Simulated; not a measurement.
**CH3CuF3OP: density, localisation and related maps**

```yaml
atoms:
  - { symbol: C, position_ang: [0.3947, -2.0465, 1.4400] }
  - { symbol: Cu, position_ang: [0.2015, 0.6535, 0.0612] }
  - { symbol: F, position_ang: [0.7670, 2.7268, -2.1456] }
  - { symbol: F, position_ang: [-1.2220, 3.2070, -0.9091] }
  - { symbol: F, position_ang: [0.7452, -0.6836, 1.4582] }
  - { symbol: O, position_ang: [-1.3213, 1.3394, -2.6551] }
  - { symbol: P, position_ang: [-0.5053, 1.9217, -1.5684] }
  - { symbol: H, position_ang: [0.8402, -2.5057, 2.3308] }
  - { symbol: H, position_ang: [0.8001, -2.4928, 0.5227] }
  - { symbol: H, position_ang: [-0.7002, -2.1197, 1.4652] }
```

Geometry: PBE0-D4/def2-SVP.

These are results of isolated molecule in a Gaussian basis; Kohn-Sham density functional theory, functional PBE0, not measurements.

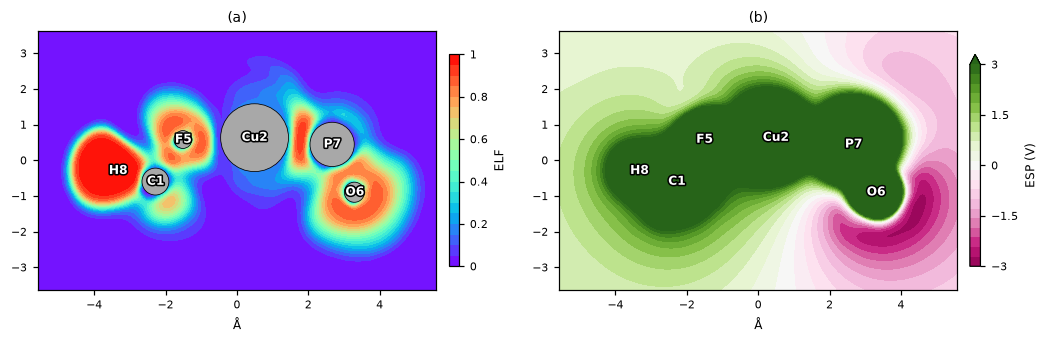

Figure 1. (a) ELF; (b) electrostatic potential on the plane of atoms C1, F5 and Cu2. Grey discs cover the atomic cores in the ELF map.

Question: Describe what can be read from this map.

Answer:
- The section cuts through C, Cu, F, O, P and H sites.
- C–F (1.41 Å): the ELF peaks at about 0.85 between the atoms: a shared but strongly polarised pair.
- P–O (1.48 Å): the ELF peaks at about 0.80 between the atoms (a polar covalent bond).
- Cu–F (2.01 Å): the ELF peaks at about 0.85 in the valence shell of F, 0.5 Å from its nucleus, and is about 0.05 at the midpoint.
- Cu–P (2.18 Å): the ELF peaks at about 0.95 between the atoms.
- C–H (1.10 Å): the ELF climbs to about 1 towards the hydrogen, as it does in any bond to H; a covalent bond by its length.
- The ELF also peaks beside O6, away from the bonds: lone-pair regions.
- In this plane, outside the dense part of the molecule, the potential is most negative (−2.8 V) near O6.

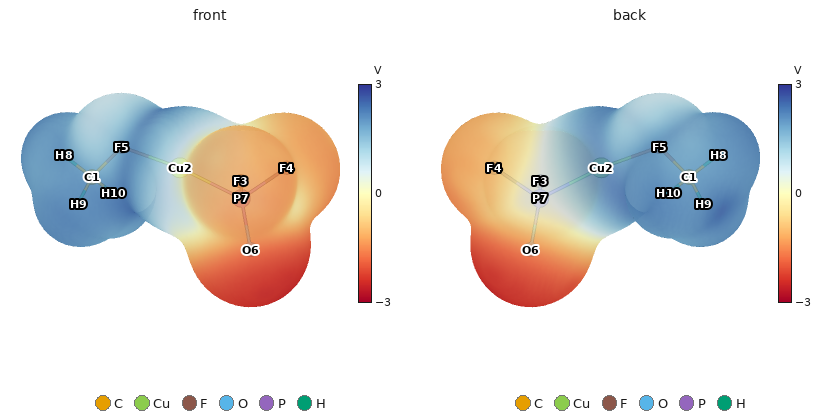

Figure 2. The molecular electrostatic potential painted on the density surface at 0.002 e/bohr³, seen from the front and from behind; the colour scale runs from red (negative) to blue (positive).

Question: Where is the surface potential most negative and most positive?

Answer: The most negative region (about −2.5 V) lies over O6, the most positive (about +2.4 V) over C1 and Cu2. O6 is a likely acceptor of a hydrogen bond.

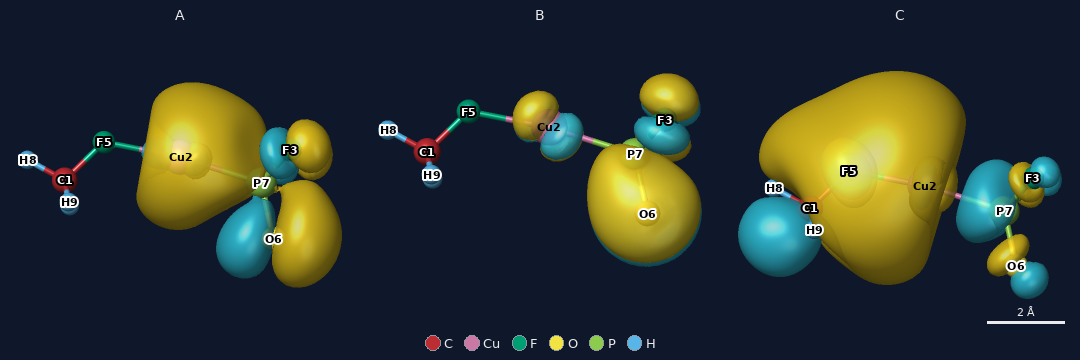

Figure 3. Three frontier orbitals at ±0.05 Å⁻³ᐟ² (yellow and cyan are the two phases), in no order.

Question: Which picture is the HOMO−1, the HOMO and the LUMO?

Answer: B is the HOMO−1 (−8.44 eV). By Hirshfeld shares it lies mainly on O6 (about 70 %), P7 (about 15 %) and Cu2 (about 10 %); largely a lone pair of O6. A is the HOMO (−7.25 eV). It lies mainly on Cu2 (about 35 %), O6 (about 35 %) and P7 (about 20 %). C is the LUMO (−1.48 eV). By Hirshfeld shares it lies mainly on Cu2 (about 50 %), C1 (about 15 %), F5 (about 10 %) and P7 (about 10 %).

Question: What is the HOMO–LUMO gap?

Answer: 5.77 eV between the orbital energies.

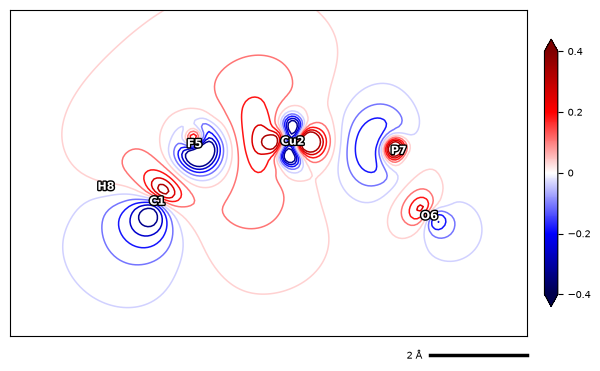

Figure 4. The LUMO on the plane of atoms C1, F5 and Cu2 (values in Å⁻³ᐟ²; the overall sign is arbitrary).

Question: What is the character of this orbital?

Answer: It lies mainly on Cu2 (about 50 %), C1 (about 15 %), F5 (about 10 %) and P7 (about 10 %). Its energy is −1.48 eV.

The run behind this (10 atoms in its input) took 14 s of wall time on 2 threads of AMD EPYC 7R43 (Zen 3). Command: `dft run input.yaml --threads 2 --pin off --max-ram 6090MiB --events-out events.jsonl --progress --plain --runs-dir runs`. The host was shared with other jobs. The program was a development build.
